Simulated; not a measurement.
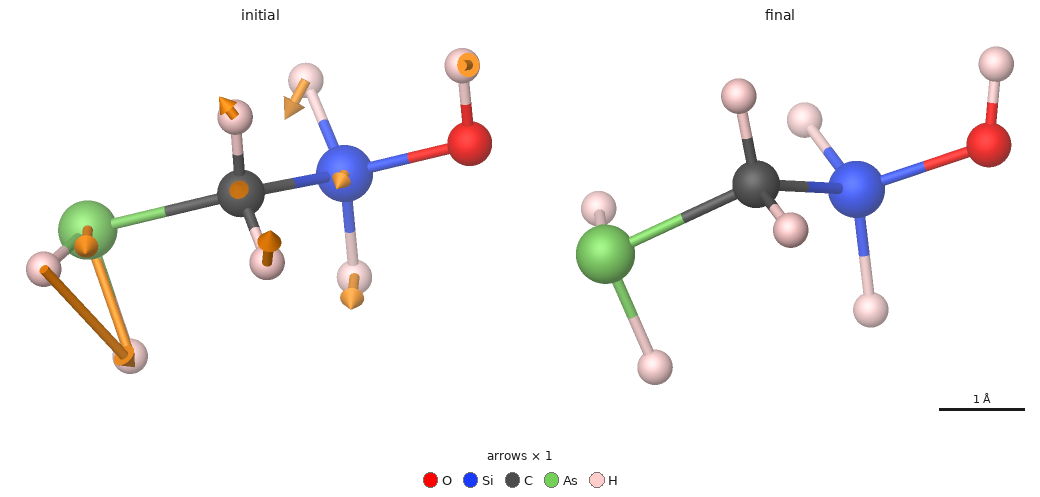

The structure of CH₇AsOSi (coarse preliminary run) before (left) and after (right) a relaxation, at one scale. The orange arrows give the displacements, at their true length.

A ball-and-stick model, seen from a free direction.

The start comes from a force field.

Computed with RKS PBE-D4/def2-SVP.

The input:
```yaml
crystal:
  periodic: [false, false, false]
  atoms:
    - {symbol: O, position_ang: [-1.280000, 2.037900, 0.546200]}
    - {symbol: Si, position_ang: [0.077800, 1.103300, 0.475700]}
    - {symbol: C, position_ang: [-0.327600, -0.480200, -0.444800]}
    - {symbol: As, position_ang: [1.397100, -1.591000, -0.498300]}
    - {symbol: H, position_ang: [-1.503400, 2.315800, -0.427600]}
    - {symbol: H, position_ang: [0.515800, 0.809500, 1.844700]}
    - {symbol: H, position_ang: [1.180200, 1.831800, -0.219900]}
    - {symbol: H, position_ang: [-1.066600, -1.008400, 0.090300]}
    - {symbol: H, position_ang: [-0.617200, -0.229300, -1.422600]}
    - {symbol: H, position_ang: [0.514600, -2.846600, -0.955900]}
    - {symbol: H, position_ang: [1.174800, -1.999700, 1.032700]}
basis:
  gaussian: {orbitals: def2-SVP}
hamiltonian: {xc: pbe, dispersion: d4}
relax: {f_tol: 0.03, max_steps: 200}
```

Command:
```bash
dft run in.yaml --threads 4 --pin off --events-out ev --progress --plain --max-ram 10444MiB
```

Describe what moved and what it gained.

H10 moves most after the best rigid fit: 2.02 Å. Largest moves by element: H 2.02 Å, As 0.75 Å, Si 0.28 Å, C 0.27 Å, O 0.10 Å. Near-neighbour distances that change, for instance: O1–H5 1.037 → 0.973 Å, As4–H10 1.601 → 1.544 Å, C3–H8 1.054 → 1.110 Å, As4–H11 1.600 → 1.547 Å. Bond angles that change, for instance: Si2–O1–H5 106.8° → 115.2°, C3–As4–H10 88.2° → 95.1°, H8–C3–H9 113.5° → 107.1°. Among other motions, groups turn about C3–As4 by about 115°. The energy falls by 48.3 kJ/mol in 33 accepted moves (40 points after the start). Largest force component: 2.8 eV/Å at the start, 0.011 eV/Å at the end. The line search rejected the trial steps at points 6, 9, 15, 21, 24, 38, 39 of the run, counted from 0. The forces were under the threshold at step 8 (counted from 0), but the run went on from there. The run took 44 s on 4 threads of Arm Neoverse V2, on a shared host.
